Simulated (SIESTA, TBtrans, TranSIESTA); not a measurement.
# 3 layers of Pt in Ni(111), on the host's in-plane sites: electron transport, part 2 of 3

How much does the conductance of 3 layers of Pt in Ni(111), on the host's in-plane sites change when one lead's moments are turned? The current runs along the third cell vector; the first and last atoms are layers of the leads.

SIESTA 5.4.2, TranSIESTA 5.4.2 and TBtrans 5.4.2; PBE, numerical atomic orbitals (SZP), PseudoDojo norm-conserving files converted to PSML; Green functions with half-infinite leads (the session's first sound run).

So far. Step 2 (One principal layer of the lead): SIESTA lists orbital radii in bohr. The longest on the lead's atoms, 6.17 bohr, is 3.26 Å, so two such orbitals overlap up to 6.53 Å; the nearest atoms of layers two apart are 14.30 Å apart. The projectors of the pseudopotentials let the Hamiltonian reach a little farther than the overlap.

### 3. Self-consistent junction, 0 V, case parallel

This step: PBE, numerical atomic orbitals (SZP), PseudoDojo norm-conserving files converted to PSML; open system by non-equilibrium Green functions (TranSIESTA 5.4.2).

The scattering region is made self-consistent with the leads attached; the density comes from a contour in the complex plane, and the charge is free to flow in or out.

Contents of DEV.fdf:

```
SystemLabel DEV
NumberOfAtoms 21
NumberOfSpecies 2
%block ChemicalSpeciesLabel
  1 28 Ni
  2 78 Pt
%endblock ChemicalSpeciesLabel
LatticeConstant 1.0 Ang
%block LatticeVectors
  2.489016 0.000000 0.000000
  1.244508 2.155551 0.000000
  0.000000 0.000000 45.327665
%endblock LatticeVectors
AtomicCoordinatesFormat Ang
%block AtomicCoordinatesAndAtomicSpecies
  0.000000 0.000000 1.016136 1
  1.244508 0.718517 3.048409 1
  2.489016 1.437034 5.080682 1
  0.000000 0.000000 7.112955 1
  1.244508 0.718517 9.145228 1
  2.489016 1.437034 11.177501 1
  0.000000 0.000000 13.209774 1
  1.244508 0.718517 15.242047 1
  2.489016 1.437034 17.274320 1
  0.000000 0.000000 19.748249 2
  1.244508 0.718517 22.663833 2
  2.489016 1.437034 25.579417 2
  0.000000 0.000000 28.053345 1
  1.244508 0.718517 30.085618 1
  2.489016 1.437034 32.117891 1
  0.000000 0.000000 34.150164 1
  1.244508 0.718517 36.182437 1
  2.489016 1.437034 38.214710 1
  0.000000 0.000000 40.246983 1
  1.244508 0.718517 42.279256 1
  2.489016 1.437034 44.311529 1
%endblock AtomicCoordinatesAndAtomicSpecies
%block DM.InitSpin
  1 0.70
  2 0.70
  3 0.70
  4 0.70
  5 0.70
  6 0.70
  7 0.70
  8 0.70
  9 0.70
  13 0.70
  14 0.70
  15 0.70
  16 0.70
  17 0.70
  18 0.70
  19 0.70
  20 0.70
  21 0.70
%endblock DM.InitSpin
XC.Functional GGA
XC.Authors PBE
PAO.BasisSize SZP
PAO.EnergyShift 0.01 Ry
PAO.SplitNorm 0.15
Mesh.Cutoff 300 Ry
ElectronicTemperature 300 K
Spin polarized
MaxSCFIterations 200
SCF.MustConverge true
SCF.DM.Tolerance 0.002
SCF.H.Tolerance 0.03 eV
TS.SCF.DM.Tolerance 0.0001
TS.SCF.H.Tolerance 2.205e-04 Ry
SCF.Mixer.Method Pulay
SCF.Mixer.Weight 0.05
SCF.Mixer.History 10
WriteMullikenPop 1
%block kgrid.MonkhorstPack
  10 0 0 0.0
  0 10 0 0.0
  0 0 2 0.0
%endblock kgrid.MonkhorstPack
%block TS.Elecs
  Left
  Right
%endblock TS.Elecs
%block TS.Elec.Left
  HS ELEC.TSHS
  DM-init bulk
  chemical-potential Left
  semi-inf-direction -A3
  electrode-position 1
  bulk true
  Eta 0.0001 eV
  Out-of-core true
  tbt.Out-of-core false
%endblock TS.Elec.Left
%block TS.Elec.Right
  HS ELEC.TSHS
  DM-init bulk
  chemical-potential Right
  semi-inf-direction +A3
  electrode-position end -1
  bulk true
  Eta 0.0001 eV
  Out-of-core true
  tbt.Out-of-core false
%endblock TS.Elec.Right
%block TS.ChemPots
  Left
  Right
%endblock TS.ChemPots
%block TS.ChemPot.Left
  mu V/2
  contour.eq
    begin
      C-Left
      T-Left
    end
%endblock TS.ChemPot.Left
%block TS.Contour.C-Left
  part circle
  from -130.0 eV + V/2 to -10 kT + V/2
  points 40
  method g-legendre
%endblock TS.Contour.C-Left
%block TS.Contour.T-Left
  part tail
  from prev to inf
  points 10
  method g-fermi
%endblock TS.Contour.T-Left
%block TS.ChemPot.Right
  mu -V/2
  contour.eq
    begin
      C-Right
      T-Right
    end
%endblock TS.ChemPot.Right
%block TS.Contour.C-Right
  part circle
  from -130.0 eV - V/2 to -10 kT - V/2
  points 40
  method g-legendre
%endblock TS.Contour.C-Right
%block TS.Contour.T-Right
  part tail
  from prev to inf
  points 10
  method g-fermi
%endblock TS.Contour.T-Right
TS.Elecs.Neglect.Principal true
TS.Contours.Eq.Pole 2.5 eV
%block TS.Contours.nEq
  neq
%endblock TS.Contours.nEq
%block TS.Contour.nEq.neq
  part line
  from -|V|/2 - 5 kT to |V|/2 + 5 kT
  delta 0.02 eV
  method mid-rule
%endblock TS.Contour.nEq.neq
Diag.ParallelOverK true
SaveElectrostaticPotential true
DM.UseSaveDM true
SolutionMethod transiesta
TS.Voltage 0 eV
TS.SCF.dQ.Converge false
TS.Contours.nEq.Eta 0.005 eV
```

Started as:

```bash
$ OMP_NUM_THREADS=1 mpirun -n 4 siesta DEV.fdf > parallel.scf0.out
```

The program printed:

```text
[set-up: chosen lines alone; mixer, timer, moment and ruler lines and repeats of a warning are left out throughout]
                           *  WELCOME TO SIESTA  *
reinit: Reading from file DEV.fdf
reinit: System Label: DEV
Semicore shell(s) with  8 electrons included in the valence for Ni
Semicore shell(s) with  8 electrons included in the valence for Pt
# WARNING: This information might be incomplete!
siesta: System type = bulk
initatomlists: Number of atoms, orbitals, and projectors:     21   273   420
redata: Spin configuration                          = collinear
redata: Mesh Cutoff                                 =   300.0000 Ry
redata: Max. number of SCF Iter                     =      200
Total number of electrons:   378.000000
siesta: k-grid: Number of k-points = 116
Electrode: Left has very few k-points in the semi-infinite direction, at least 20 is recommended.
ts: Voltage                                         =    0.0000 Volts
ts: Electronic temperature                          =  300.000000 K
ts: Solution method                                 =    BTD
ts:           >> Electrodes <<
ts: >> Left
ts:   Semi-infinite direction for electrode         = negative wrt. E3
ts:   Chemical shift                                =    0.000000 eV
ts:   Electronic temperature                        =  300.000000 K
ts:   Bulk H, S in electrode region                 =    T
ts: >> Right
ts:   Semi-infinite direction for electrode         = positive wrt. E3
ts:   Chemical shift                                =    0.000000 eV
ts:   Electronic temperature                        =  300.000000 K
ts:   Bulk H, S in electrode region                 =    T
ts:            >> Residual contour <<
ts:    Number of poles                              =   16
ts:          >> Equilibrium contour <<
 Left principal cell is perfect!
 Right principal cell is perfect!
Attempting to read DM, EDM from TSDE file... Failed...
Attempting to read DM from file... Failed...
transiesta: Initialization run using siesta
InitMesh: MESH = 24 x 24 x 480 = 276480
InitMesh: Mesh cutoff (required, used) =   300.000   309.926 Ry
[...]
iscf     Eharris(eV)        E_KS(eV)     FreeEng(eV)     dDmax    Ef(eV) dHmax(eV)
   scf:    1   -88564.259723   -91389.128317   -91389.218766  0.908039 -0.771783902.290354
   scf:    2   777968.275333   186998.495825   186998.475641  8.583799 -7.761599**********
   scf:    3   -79876.361191   -75274.470280   -75274.518856  8.094250  2.024835**********
   scf:    4   -83786.455665   -89803.504206   -89803.570789  2.091869 -1.188386885.784338
   scf:    5   -74274.176254   -88128.369007   -88128.449378  0.567516 -1.461105**********
   scf:    6   -93863.148508   -91673.824132   -91673.889523  0.139984 -1.475825773.755133
   scf:    7   -92923.093659   -92753.548308   -92753.616846  0.181211 -1.393458 79.653953
   scf:    8   -92701.111977   -92733.462278   -92733.526538  0.035481 -1.419692134.041806
   scf:    9   -92586.258673   -92672.914730   -92672.975662  0.062304 -1.476862235.950810
   scf:   10   -54438.048361   -80782.858877   -80782.901431  0.654033 -1.649683**********
   scf:   11   -84726.014615   -82803.008332   -82803.052651  0.062325 -1.836452**********
   scf:   12   -91557.356996   -92758.602950   -92758.672661  0.598899 -1.792658123.529012
[... 72 further cycles ...]
ts-scf:   13  -110079.641437  -110079.615690  -110079.615690  0.000142 -3.493050  0.048654
ts-q:         D        E1        C1        E2        C2         dQ    Qup-Qdn
ts-q:   161.812   107.812     0.188   107.812     0.188 -0.452E-03  0.135E+02
ts-scf:   14  -110079.619230  -110079.617762  -110079.617762  0.000078 -3.493050  0.042895
ts-q:   161.812   107.812     0.188   107.812     0.188 -0.474E-03  0.135E+02
ts-scf:   15  -110079.619066  -110079.618423  -110079.618423  0.000022 -3.493050  0.049929
ts-q:   161.813   107.812     0.188   107.812     0.188 -0.244E-03  0.135E+02
ts-scf:   16  -110079.619735  -110079.618991  -110079.618991  0.000051 -3.493050  0.035190
ts-q:   161.813   107.812     0.188   107.812     0.188  0.115E-04  0.135E+02
ts-scf:   17  -110079.622589  -110079.620695  -110079.620695  0.000044 -3.493050  0.008814
ts-q:   161.813   107.812     0.188   107.812     0.188 -0.387E-04  0.135E+02
ts-scf:   18  -110079.619920  -110079.620327  -110079.620327  0.000009 -3.493050  0.010431
ts-q:   161.813   107.812     0.188   107.812     0.188  0.227E-04  0.135E+02
ts-scf:   19  -110079.620115  -110079.620197  -110079.620197  0.000019 -3.493050  0.005350
ts-q:   161.813   107.812     0.188   107.812     0.188 -0.175E-04  0.135E+02
ts-scf:   20  -110079.620357  -110079.620293  -110079.620293  0.000009 -3.493050  0.007467
ts-q:   161.813   107.812     0.188   107.812     0.188 -0.120E-04  0.135E+02
ts-scf:   21  -110079.618549  -110079.619419  -110079.619419  0.000013 -3.493050  0.007646
ts-q:   161.813   107.812     0.188   107.812     0.188 -0.116E-04  0.135E+02
ts-scf:   22  -110079.618462  -110079.618940  -110079.618940  0.000020 -3.493050  0.006265
ts-q:   161.813   107.812     0.188   107.812     0.188  0.104E-04  0.135E+02
ts-scf:   23  -110079.617397  -110079.618161  -110079.618161  0.000012 -3.493050  0.004459
ts-q:   161.813   107.812     0.188   107.812     0.188  0.380E-04  0.135E+02
ts-scf:   24  -110079.617586  -110079.617863  -110079.617863  0.000010 -3.493050  0.002379
SCF Convergence by DM+H criterion
max |DM_out - DM_in|         :     0.0000103317
max |H_out - H_in|      (eV) :     0.0023792865
     Q(TS) - Q(dev)          :     0.0000379747
SCF cycle converged after 24 iterations
[...]
siesta: E_KS(eV) =           -92805.1417
[...]
Max    0.741572    constrained
[...]
Max    0.741572    constrained
[...]
transiesta: Charge distribution, target =    378.00000
Total charge                  [Q]  :    195.76135    182.23869    378.00004
Device                        [D]  :     83.32879     78.48405
Left                          [E1] :    56.06777     51.74435
Left                 / device [C1] :     0.09912      0.08843
Right                         [E2] :    56.06777     51.74435
Right                / device [C2] :     0.09912      0.08842
Other                         [O]  :      0.09879      0.08909
Excess charge                [dQ]  :  3.79747E-05
[...]
siesta: Final energy (eV):
siesta:  Band Struct. =  -13967.328245
siesta:       Kinetic =   42159.433633
siesta:       Hartree =   47161.128796
siesta:         Edftu =       0.000000
siesta:       Eso     =       0.000000
siesta:    Ext. field =       0.000000
siesta:         Exch. =  -11819.531564
siesta:         Corr. =    -660.570429
siesta:     Bulk bias =       0.000000
siesta:   Exch.-corr. =  -12480.101993
siesta:  Ion-electron = -138127.612127
siesta:       Ion-ion =  -31517.990007
siesta:       Ekinion =       0.000000
siesta: D3 dispersion =       0.000000
siesta:         Total =  -92805.141698
ts:         E-dN  =       0.000000
ts:     Band Stru =   -5875.152890
ts:       Kinetic =   16096.601953
ts:      Ion-elec = -129339.256613
ts:         Total = -110079.617863
siesta:         Fermi =      -3.493050
siesta: Atomic forces (eV/Ang):
siesta:      1   -0.000000    0.000000    0.002115
siesta:      2    0.000000    0.000000   -0.003473
siesta:      3   -0.000000   -0.000000    0.002107
siesta:      4   -0.000000    0.000000   -0.000544
siesta:      5   -0.000001   -0.000001   -0.018807
siesta:      6   -0.000008   -0.000005    0.083555
siesta:      7    0.000008    0.000005   -0.000617
siesta:      8   -0.000002   -0.000001    0.119438
siesta:      9   -0.000087   -0.000050    0.741548
siesta:     10   -0.000005   -0.000003   -0.272371
siesta:     11    0.000000   -0.000000    0.000012
siesta:     12    0.000006    0.000003    0.272370
siesta:     13    0.000087    0.000050   -0.741572
siesta:     14    0.000002    0.000001   -0.119441
siesta:     15   -0.000008   -0.000005    0.000646
siesta:     16    0.000008    0.000005   -0.083627
siesta:     17    0.000001    0.000001    0.018828
siesta:     18    0.000000    0.000000    0.000555
siesta:     19    0.000000    0.000000   -0.002096
siesta:     20   -0.000000   -0.000000    0.003483
siesta:     21    0.000000    0.000000   -0.002108
siesta: ----------------------------------------
siesta:    Tot    0.000000   -0.000000    0.000002
[...]
WARNING: BASIS_ENTHALPY and BASIS_HARRIS_ENTHALPY files are deprecated. They will be removed in future releases.
[...]
Mulliken Atomic Populations:
Atom #   charge [q] valence [e]      Sz [e]  Species
     1     0.000026   17.999974    0.722197  Ni
     2    -0.000047   18.000047    0.722166  Ni
     3     0.000021   17.999979    0.722193  Ni
     4     0.000021   17.999979    0.722193  Ni
     5    -0.000055   18.000055    0.722165  Ni
     6     0.000202   17.999798    0.722695  Ni
     7    -0.008512   18.008512    0.723595  Ni
     8    -0.054962   18.054962    0.753307  Ni
     9     0.133198   17.866802    0.840388  Ni
    10    -0.068372   18.068372    0.097821  Pt
    11    -0.003086   18.003086    0.025224  Pt
    12    -0.068372   18.068372    0.097820  Pt
    13     0.133199   17.866801    0.840388  Ni
    14    -0.054962   18.054962    0.753301  Ni
    15    -0.008511   18.008511    0.723594  Ni
    16     0.000205   17.999795    0.722697  Ni
    17    -0.000054   18.000054    0.722165  Ni
    18     0.000021   17.999979    0.722193  Ni
    19     0.000021   17.999979    0.722193  Ni
    20    -0.000048   18.000048    0.722165  Ni
    21     0.000026   17.999974    0.722197  Ni
-------------------------------------------
 Total    -0.000038               13.522656
[...]
Job completed
Job completed
```

Elapsed: 11 min, on 4 MPI ranks of Arm Neoverse V1, shared host; peak memory 0.91 GiB.

Numbers from this step:

```
orbitals                         : 273
excess charge of the open region : 3.80e-5 e
```

Mulliken moment by atom:

```tsv
atom	Mulliken moment (μB)
Ni1	0.722
Ni2	0.722
Ni3	0.722
Ni4	0.722
Ni5	0.722
Ni6	0.722
Ni7	0.724
Ni8	0.753
Ni9	0.841
Pt10	0.098
Pt11	0.025
Pt12	0.098
Ni13	0.841
Ni14	0.753
Ni15	0.724
Ni16	0.722
Ni17	0.722
Ni18	0.722
Ni19	0.722
Ni20	0.722
Ni21	0.722
```

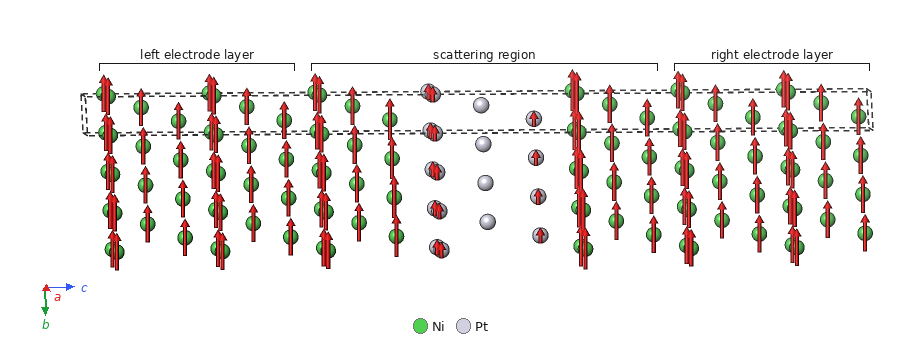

Mulliken moment as arrows, the longest 0.841 μB. Up and down stand for the sign. Arrows give size and sign along the axis of quantisation, drawn up and down the page. Each arrow also spans its atom, so small moments look longer than they are. 1×4×1 cells are drawn. Some periodic images of atoms are drawn too.

The open region is not held to a fixed charge; it ends 3.8e-5 electron over neutrality, which is small.

### 4. Transmission at zero bias, case parallel

This step: PBE, numerical atomic orbitals (SZP), PseudoDojo norm-conserving files converted to PSML; open system by non-equilibrium Green functions (TBtrans 5.4.2).

With the Hamiltonian fixed, the transmission follows on an energy grid along the real axis; no further self-consistency is needed.

Contents of TBT.fdf:

```
TS.Voltage 0 eV
%block TBT.k
  20 0 0 0.0
  0 20 0 0.0
  0 0 1 0.0
%endblock TBT.k
%block TBT.Contour.line
  from -1.02 eV to 1.02 eV
  delta 0.04 eV
  method mid-rule
%endblock TBT.Contour.line
TBT.T.Bulk true
TBT.DOS.Gf true
TBT.T.Eig 0
TBT.Elecs.Eta 0.0001 eV
%include DEV.fdf
```

Started as:

```bash
$ OMP_NUM_THREADS=1 mpirun -n 4 tbtrans TBT.fdf > parallel.tbt0.out
```

The program printed:

```text
[set-up: chosen lines alone; mixer, timer, moment and ruler lines and repeats of a warning are left out throughout]
                           *  WELCOME TO TBtrans  *
reinit: Reading from file TBT.fdf
reinit: System Label: DEV
tbt: Number of transport k-points = 202
tbt: Electronic temperature (reference)             =  300.0000 K
tbt: No applied bias
tbt:           >> Electrodes <<
tbt: >> Left
tbt:   Chemical shift                               =    0.000000 eV
tbt:   Electronic temperature                       =  300.000000 K
tbt:   Electrode self-energy imaginary Eta          =  0.1000E-03 eV
tbt: >> Right
tbt:   Chemical shift                               =    0.000000 eV
tbt:   Electronic temperature                       =  300.000000 K
tbt:   Electrode self-energy imaginary Eta          =  0.1000E-03 eV
ts:              >> TBtrans contour <<
 Left principal cell is perfect!
 Right principal cell is perfect!
Region (9): [A]-device
  [ 7 -- 15 ]
  [ 1 -- 6 ]
  [ 7 -- 9 ]
  [ 16 -- 21 ]
  [ 13 -- 15 ]
Region (4): [TRI] device region
tbt: [memory] sum of electrode and sparse: 5.254 MB
tbt: Estimated file size of DEV.TBT_UP.nc: 10.859 MB
[...]
Currents (ensure entire Fermi function window):
Left -> Right, V [V] / I [A]:  0.00000     V /  0.00000     A
Left -> Right, V [V] / P [W]:  0.00000     V /  0.00000     W
[...]
tbt: Estimated file size of DEV.TBT_DN.nc: 10.859 MB
[...]
Currents (ensure entire Fermi function window):
Left -> Right, V [V] / I [A]:  0.00000     V /  0.00000     A
Left -> Right, V [V] / P [W]:  0.00000     V /  0.00000     W
```

Elapsed: 4.5 min, on 4 MPI ranks; peak memory 0.27 GiB.

Numbers from this step:

```yaml
transmission_of_spin_up: 0.3812
transmission_of_spin_down: 0.5994
open_channels_spin_up: 0.6669
open_channels_spin_down: 1.755
conductance: 0.4910 G₀
conductance_per_area: 7.09e14 S/m²
```

Each spin. Table of transmission by energy, zero at the Fermi level:

```tsv
energy (eV)	up	down
-1.000	1.03	0.410
-0.920	1.09	0.574
-0.800	1.01	0.567
-0.720	0.904	0.650
-0.600	0.614	0.471
-0.400	0.458	0.594
-0.200	0.414	0.679
0.000	0.381	0.599
0.200	0.311	0.593
0.400	0.333	0.484
0.600	0.304	0.361
0.800	0.269	0.331
1.000	0.244	0.269
```

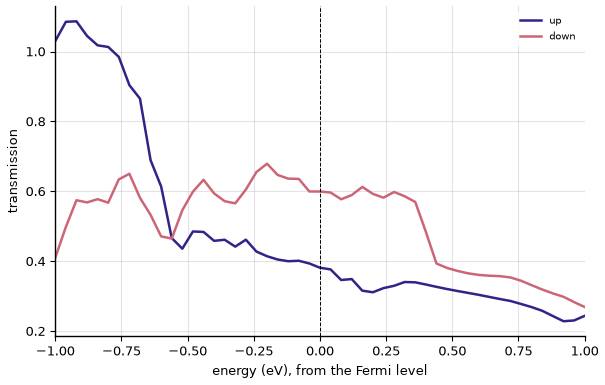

Transmission against energy.

At the mean Fermi level; k in fractions of b1, b2. Transmission by k, spin up, the first 40 of 202 rows:

```tsv
k1	k2	weight	t
-0.45	-2.80e-18	0.005	0.1431
-0.4	9.44e-18	0.005	0.9176
-0.35	-1.37e-17	0.005	0.9995
-0.3	-1.94e-17	0.005	0.9761
-0.25	-7.52e-18	0.005	0.8812
-0.2	4.72e-18	0.005	0.7068
-0.15	-9.71e-18	0.005	0.4515
-0.1	2.36e-18	0.005	0.1569
-0.05	1.18e-18	0.005	2.54e-11
0	0	0.0025	4.22e-13
0.5	1.50e-17	0.0025	0.0957
-0.45	0.05	0.005	0.2608
-0.4	0.05	0.005	0.9713
-0.35	0.05	0.005	0.9976
-0.3	0.05	0.005	0.7409
-0.25	0.05	0.005	0.9638
-0.2	0.05	0.005	0.829
-0.15	0.05	0.005	0.6299
-0.1	0.05	0.005	0.2032
-0.05	0.05	0.005	0.05694
0	0.05	0.005	2.54e-11
0.05	0.05	0.005	2.53e-11
0.1	0.05	0.005	0.05689
0.15	0.05	0.005	0.2031
0.2	0.05	0.005	0.6299
0.25	0.05	0.005	0.829
0.3	0.05	0.005	0.9639
0.35	0.05	0.005	0.7415
0.4	0.05	0.005	0.9976
0.45	0.05	0.005	0.9711
0.5	0.05	0.005	0.2609
-0.45	0.1	0.005	6.35e-10
-0.4	0.1	0.005	1.07e-9
-0.35	0.1	0.005	0.5446
-0.3	0.1	0.005	0.5475
-0.25	0.1	0.005	0.1939
-0.2	0.1	0.005	0.9699
-0.15	0.1	0.005	0.8117
-0.1	0.1	0.005	0.6182
-0.05	0.1	0.005	0.2032
```

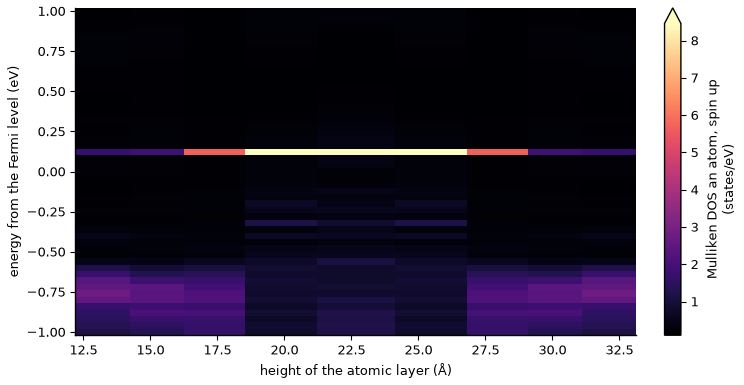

Mulliken DOS an atom, spin up over height of the atomic layer and energy from the Fermi level.

At the mean Fermi level; k in fractions of b1, b2. Transmission by k, spin down, the first 40 of 202 rows:

```tsv
k1	k2	weight	t
-0.45	-2.80e-18	0.005	0.2421
-0.4	9.44e-18	0.005	0.1908
-0.35	-1.37e-17	0.005	0.9582
-0.3	-1.94e-17	0.005	0.8889
-0.25	-7.52e-18	0.005	0.8206
-0.2	4.72e-18	0.005	0.8889
-0.15	-9.71e-18	0.005	1.631
-0.1	2.36e-18	0.005	1.078
-0.05	1.18e-18	0.005	0.8574
0	0	0.0025	0.3155
0.5	1.50e-17	0.0025	0.2591
-0.45	0.05	0.005	0.1554
-0.4	0.05	0.005	0.9948
-0.35	0.05	0.005	0.924
-0.3	0.05	0.005	0.3631
-0.25	0.05	0.005	0.8471
-0.2	0.05	0.005	0.7625
-0.15	0.05	0.005	0.8447
-0.1	0.05	0.005	1.365
-0.05	0.05	0.005	0.9772
0	0.05	0.005	0.8575
0.05	0.05	0.005	0.858
0.1	0.05	0.005	0.9768
0.15	0.05	0.005	1.364
0.2	0.05	0.005	0.8446
0.25	0.05	0.005	0.7625
0.3	0.05	0.005	0.8471
0.35	0.05	0.005	0.3639
0.4	0.05	0.005	0.9248
0.45	0.05	0.005	1.012
0.5	0.05	0.005	0.1552
-0.45	0.1	0.005	1.11e-7
-0.4	0.1	0.005	0.3127
-0.35	0.1	0.005	0.8963
-0.3	0.1	0.005	0.6555
-0.25	0.1	0.005	0.2133
-0.2	0.1	0.005	0.7967
-0.15	0.1	0.005	0.6905
-0.1	0.1	0.005	0.6927
-0.05	0.1	0.005	1.365
```

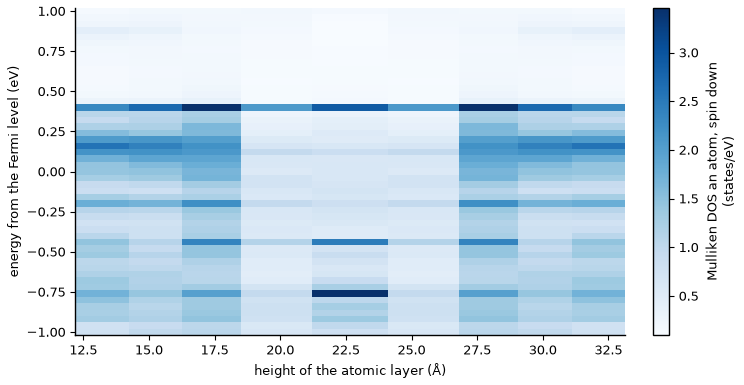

Mulliken DOS an atom, spin down over height of the atomic layer and energy from the Fermi level.

Each spin. Open channels of the lead against energy, zero at the Fermi level:

```tsv
energy (eV)	up	down
-1.000	1.68	1.26
-0.800	2.07	1.58
-0.600	1.16	1.43
-0.400	0.666	1.43
-0.200	0.652	1.66
0.000	0.667	1.75
0.200	0.727	1.49
0.400	0.727	0.860
0.600	0.757	0.637
0.800	0.787	0.726
1.000	0.787	0.742
```

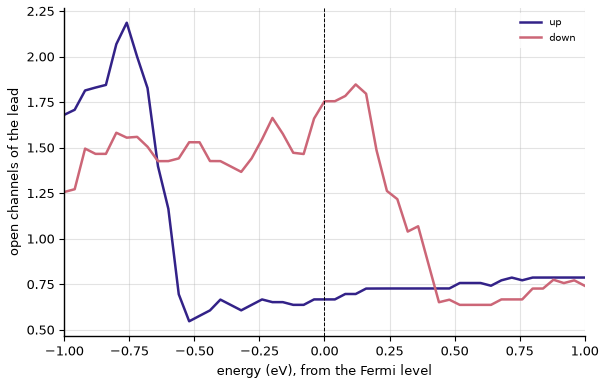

Open channels of the lead against energy.

The conductance is 0.491 G0. By hand: With G0 = 2e²/h = 77.48 µS, G = 0.491 × 77.48 µS = 38.0 µS, a resistance of 26.3 kΩ a cell. Per area that is a resistance of 0.00141 Ω µm².

(Continued in part 3 of 3.)

[Logs are printed without paths, hosts, clocks, repeated set-up lines and the standing remarks that a program may print on its own settings, such as how far it seeks lower states.]

[Hosts, paths, dates, database ids (printed as entryN), source tags and the programs' standing remarks are cut or masked in the printed files.]

[The hand estimate by Mott's formula is printed only where it lies within 25 % of the full integral.]
